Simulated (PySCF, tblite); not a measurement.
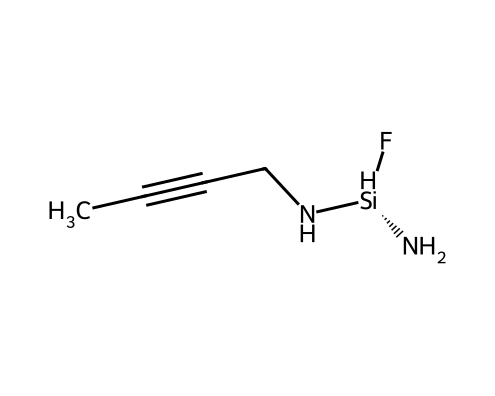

Skeletal drawing of a molecule.

> Write the SMILES.

CC#CCN[Si@@H](N)F

> What is the molecular formula?

C4H9FN2Si.

> An optimisation with GFN2-xTB gave a structure of which point group?

C1.

The parts below concern this one geometry. Atoms keep their numbers from picture to picture. The geometry was computed by an optimisation with GFN2-xTB. A GFN2-xTB frequency run at this geometry shows a minimum.

### Shape

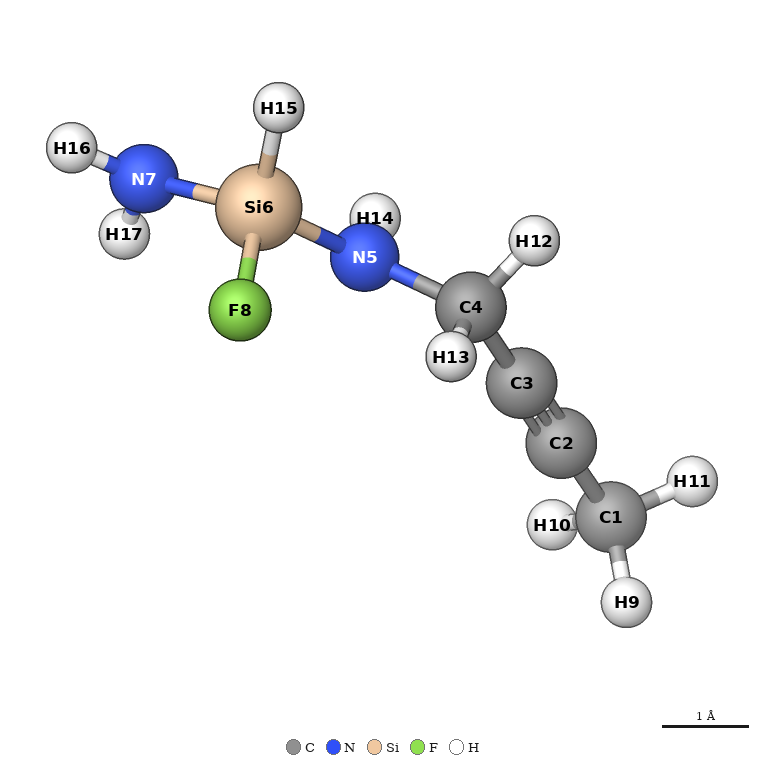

Atoms carry their numbers in the input. A GFN2-xTB frequency run at this geometry shows a minimum.

> How are the neighbours of atom 6 arranged?

Si6 has 4 neighbours (N5 at 1.71, N7 at 1.71, F8 at 1.62, H15 at 1.46 Å); the arrangement is tetrahedral.

> Describe the coordination of atom 2.

C2 has 2 neighbours (C1 at 1.45, C3 at 1.20 Å); the arrangement is linear.

> How are the neighbours of atom 3 arranged?

C3 has 2 neighbours (C2 at 1.20, C4 at 1.45 Å); the arrangement is linear.

> What is the geometry at C1?

C1 has 4 neighbours (C2 at 1.45, H9 at 1.09, H10 at 1.09, H11 at 1.09 Å); the arrangement is tetrahedral.

> What is the dihedral angle C4–N5–Si6–F8?

48° in size, that is gauche.

### Charges

The questions are on ESP-fitted charges. A GFN2-xTB frequency run at this geometry shows a minimum. Properties computed with PBE0/pcSseg-1, gas phase (PySCF 2.14.0).

List the ESP-fitted charges.

```csv
atom,value (e)
C1,−0.53
C2,0.10
C3,−0.29
C4,0.14
N5,−0.65
Si6,0.92
N7,−1.08
F8,−0.34
H9,0.18
H10,0.19
H11,0.18
H12,0.05
H13,0.12
H14,0.34
H15,−0.15
H16,0.42
H17,0.40
```

### Quadrupole coupling

A GFN2-xTB frequency run at this geometry shows a minimum. Electric field gradients from the ground-state density, PBE0/pcSseg-1 (PySCF 2.14.0), non-relativistic apart from any core potentials.

Give the largest field-gradient component, the quadrupole coupling constant and the asymmetry for 14N at N5 (Q = 20.44 mb), 14N at N7 (Q = 20.44 mb), 2H at H9 (Q = 2.86 mb), 2H at H10 (Q = 2.86 mb), 2H at H11 (Q = 2.86 mb), 2H at H12 (Q = 2.86 mb).

```json
{"atom": "N5", "V_zz (a.u.)": "−1.042", "e²qQ/h (MHz)": "−5.00", "η": "0.43"}
{"atom": "N7", "V_zz (a.u.)": "−0.894", "e²qQ/h (MHz)": "−4.29", "η": "0.35"}
{"atom": "H9", "V_zz (a.u.)": "0.309", "e²qQ/h (MHz)": "0.207", "η": "0.02"}
{"atom": "H10", "V_zz (a.u.)": "0.309", "e²qQ/h (MHz)": "0.208", "η": "0.02"}
{"atom": "H11", "V_zz (a.u.)": "0.308", "e²qQ/h (MHz)": "0.207", "η": "0.02"}
{"atom": "H12", "V_zz (a.u.)": "0.280", "e²qQ/h (MHz)": "0.188", "η": "0.04"}
```

### Electronic properties

A GFN2-xTB frequency run at this geometry shows a minimum. Properties computed with PBE0/pcSseg-1, gas phase (PySCF 2.14.0).

> Estimate the dipole moment.

2.00 D.

> What is the HOMO energy (Kohn–Sham orbital)?

−6.96 eV.

> What is the HOMO–LUMO gap?

8.07 eV.

The geometry is semi-empirical. Around Si such bond lengths and angles can be off by a tenth of an ångström or more and by several degrees, and values that hang on the shape move with them.

Wall-clock, with 17 atoms in the input: PBE0/pcSseg-1 NMR shielding in PySCF, 68 s, on one thread of Arm Neoverse N1. The hosts were shared with other jobs, which can slow a run.
